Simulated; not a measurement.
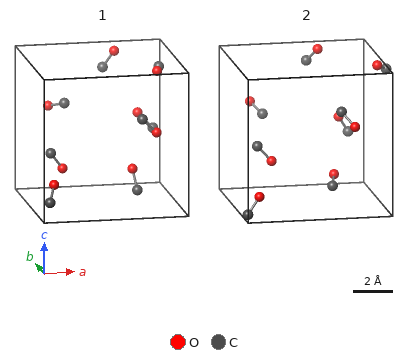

Two geometries of an amorphous cell of composition CO, drawn at one scale. One is the start of a relaxation, the other its converged end. The picture is a ball-and-stick view of the cell of the calculation, seen slightly off an axis.

All numbers below come from DFT r2SCAN-D3(BJ), scalar-relativistic, plane waves, PAW. Set-up: plane-wave cutoff 500 eV; k-point mesh 1 × 1 × 1; occupations fermi dirac; smearing width 0.05 eV; no spin polarisation; atoms relaxed in a fixed cell; force threshold 0.3 eV/Å; at most 15 steps.

Question: Which one is relaxed?

Answer: Structure 2 is the relaxed one. The cell holds 8 CO. The run prepares the start of a later molecular dynamics calculation, from a guessed geometry. Over 12 accepted moves (15 points after the start) the energy falls by 90.2 meV per atom. Largest force component: 3 eV/Å at the start, 0.02 eV/Å at the end. The line search rejected the trial steps at points 6, 12 of the run, counted from 0. 1 step only repeated the SCF at the same geometry. The forces were under the threshold at step 5 (counted from 0), but the run went on from there. The largest move is that of a C atom, 1.24 Å along [3 −1 0]. Largest moves by element: C 1.24 Å, O 1.17 Å. The lattice vectors keep their values. Among the contacts that change: C–O 1.150 → 1.127 Å.

Limits of the set-up: the program's low-accuracy preset was used; the periodic images lie only 7.7 Å apart, so the values are limited by the cell's size.

The r2SCAN-D3(BJ) relaxation behind this (16 atoms in its input) took 5.5 min of wall time on one thread of Arm Neoverse V1, with a peak memory of 0.83 GiB. Command: `dft run input.yaml --threads 1 --pin off --max-ram 3072MiB --backend cpu --events-out ev --progress --plain --runs-dir out`. The host was shared, and the program was a development build.
